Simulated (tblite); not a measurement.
Frequency calculation, with input and output: C4H12BFSi2

- system: C4H12BFSi2
- method: GFN2-xTB harmonic vibrations, gas phase (tblite 0.8.0)

It belongs to a series of runs on one base structure; here: H on Si replaced by BH2.

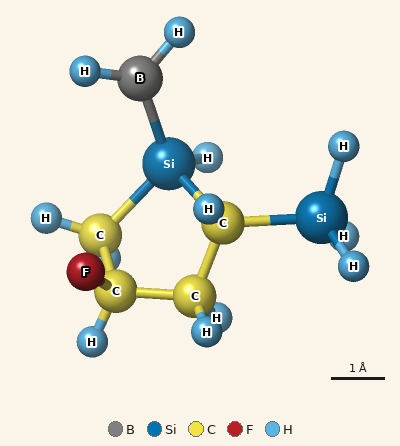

Fig. 1: The structure (ball-and-stick view, seen at a tilt).

Key numbers:

- outcome: converged
- total energy: −655.1950 eV
- zero-point energy: 90.5540 kcal/mol
- hardware: 1 CPU thread, shared host
- wall time: 0.94 s
- peak memory: 0.18 GiB

The input:
```
{"job": {"kind": "ir", "xc": "GFN2-xTB", "basis": "xTB"}, "charge": 0, "multiplicity": 1}
B     -1.558037     1.530799     1.807817
Si    -1.005385     0.799516     0.089918
C     -1.670602    -0.928260    -0.437201
C     -0.497607    -1.874060    -0.229732
F     -0.438518    -2.227457     1.113119
C      0.792828    -1.153373    -0.598419
C      0.825928     0.184984     0.141988
Si     2.163394     1.362327    -0.506490
H     -1.248827     2.619203     2.101754
H     -2.158982     0.917942     2.600268
H     -1.158358     1.647495    -1.118725
H     -1.957683    -0.954582    -1.486772
H     -2.523167    -1.281860     0.139783
H     -0.610791    -2.823917    -0.769644
H      0.787402    -0.997095    -1.678602
H      1.657401    -1.771540    -0.346308
H      1.059827    -0.029664     1.190614
H      2.149348     2.588603     0.294326
H      3.480792     0.725332    -0.397108
H      1.905889     1.676287    -1.913622
```

The first line tells a small driver script what to run in tblite; the rest is the geometry in Å.

Launch command:
```bash
OMP_NUM_THREADS=1 python <driver script> task.json out
```

What the program printed:
```
mode    cm-1     km/mol
  1      41.7      1.10
  2      66.6      0.89
  3      99.4      0.27
  4     104.8      2.26
  5     115.9      0.13
  6     154.9      2.93
  7     190.5      3.12
  8     255.6      3.16
  9     319.1      5.10
 10     358.8      4.15
 11     430.6      1.65
 12     496.4      8.51
 13     540.4     46.05
 14     571.3    112.77
 15     607.5     55.43
 16     631.1     43.74
 17     650.2     21.56
 18     687.7     12.53
 19     701.5     35.92
 20     741.8     28.55
 21     763.0     36.16
 22     774.6    155.58
 23     782.3     29.01
 24     790.2    476.41
 25     796.6    224.60
 26     857.0    136.97
 27     900.9     54.47
 28     922.7     10.48
 29     986.8     46.81
 30    1031.9      0.95
 31    1082.0     27.57
 32    1112.4     29.18
 33    1128.6     25.19
 34    1186.0     20.32
 35    1188.8     26.19
 36    1206.2     23.55
 37    1264.4      4.17
 38    1286.3      3.66
 39    1307.3     23.66
 40    1320.9      6.73
 41    1469.1      2.27
 42    1479.4      1.45
 43    2095.7    330.65
 44    2228.7    373.02
 45    2250.5    274.42
 46    2253.4    282.92
 47    2653.3     64.47
 48    2686.0     96.98
 49    2893.3     76.97
 50    2912.8     30.36
 51    2967.3     44.73
 52    2981.7     27.75
 53    3003.5     43.19
 54    3014.4     14.99
```

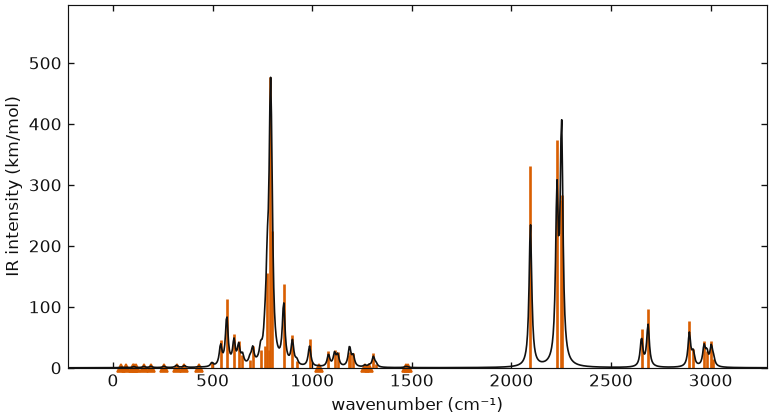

Fig. 2: Harmonic infrared spectrum, unscaled: sticks (degenerate modes added up, dark ones marked on the axis) with a Lorentzian envelope of 16 cm⁻¹ full width, scaled to the tallest stick. 54 modes from 42 to 3014 cm⁻¹, none imaginary. The strongest line is at 790 cm⁻¹ (476 km/mol).

Hardware: one thread of Arm Neoverse V1. The machine was shared with other jobs.
